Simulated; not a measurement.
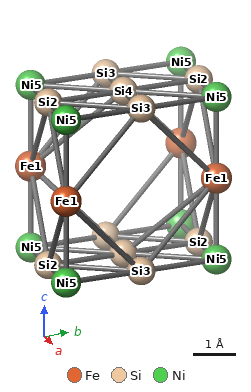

This is the input geometry for a relaxation of solid FeSi₃Ni (a generated structure, set up in P6/mmm) (coarse preliminary run). The picture is a ball-and-stick view of the cell of the calculation, seen slightly off an axis.

Level of theory: DFT PBE, scalar-relativistic, plane waves, PAW.

The input:
```yaml
crystal:
  lattice:
    - [4.70065462, 0.0, 0.0]
    - [-2.35032731, 4.07088631, 0.0]
    - [0.0, 0.0, 3.93735941]
  atoms:
    - { symbol: Fe, position: [0.0, 0.0, 0.5], spin: -4.0 }
    - { symbol: Si, position: [0.5, 0.0, 0.0] }
    - { symbol: Si, position: [0.0, 0.5, 0.0] }
    - { symbol: Si, position: [0.5, 0.5, 0.0] }
    - { symbol: Ni, position: [0.0, 0.0, 0.0], spin: 2.0 }
basis:
  ecutwfc: 420
kpoints:
  mp_grid: { grid: [6, 6, 4] }
hamiltonian:
  xc: pbe
scf:
  occupations: { method: gaussian, width: 0.1 }
  lower_state_search: "off"
output:
  forces: true
  stress: true
  eigenvalues: true
  populations: true
magnetization:
  spin_polarized: true
relax:
  adjacent_minimum: "off"
  f_tol: 0.04
  max_steps: 70
  cell: { stress_tol: 0.4 }
```

Command:
```bash
dft run input.yaml --threads 1 --pin off --max-ram 2560MiB --backend cpu --events-out ev --progress --plain --runs-dir out
```

**What does the optimiser find from here?**

No atom moves by more than 0.005 Å relative to the cell. Cell: a = b 4.701 → 4.799 Å (+2.1 %), c 3.937 → 4.631 Å (+17.6 %). Volume +22.6 %. Some distances before and after: Fe1–Ni5 1.969 → 2.315 Å, Fe1–Si2 3.066 → 3.334 Å, Si2–Si3 2.350 → 2.400 Å, Si2–Ni5 2.350 → 2.400 Å. The space group stays P6/mmm (No. 191). Over 6 accepted moves (8 points after the start) the energy falls by 298 meV per atom. All forces vanish by symmetry, so only the cell relaxes. The pressure goes from 21.66 to 0.01 GPa. At 2 points the geometry stayed and the basis and grid were re-selected for the new cell (energy shift of 11.5 meV per atom at most each time). The program noted that the starting moments weren't kept. Cost: 99 s on 1 thread of Intel(R) Xeon(R) Processor @ 2.70GHz, with other jobs on the host, peak memory 0.49 GiB.

History of the run:

```csv
step,"E − E(0), meV/atom","pressure, GPa","volume, Å³/atom",note
0,0.00,21.66,15.069,
1,-164.51,12.13,16.078,
2,-252.84,4.89,17.148,
3,-283.78,1.28,17.889,
4,-284.95,-0.11,18.187,
5,-296.48,0.87,18.187,"same geometry, new basis"
6,-297.97,0.23,18.399,
7,-298.06,0.02,18.472,
8,-298.13,0.01,18.472,"same geometry, new basis"
```

The structure at the end:

```
CELL_PARAMETERS angstrom
4.79902 0.00000 0.00000
-2.39951 4.15608 0.00000
0.00000 0.00000 4.63070
ATOMIC_POSITIONS crystal
Fe 0.00000 0.00000 0.50000
Si 0.50000 0.00000 0.00000
Si 0.00000 0.50000 0.00000
Si 0.50000 0.50000 0.00000
Ni 0.00000 0.00000 0.00000
```

The end point in the same view:

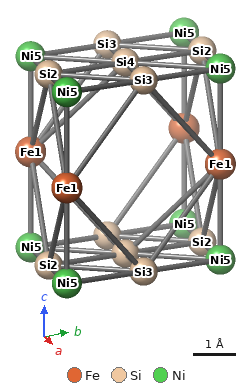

Limits of the set-up: the k-point mesh is coarse for a cell with partly filled bands.
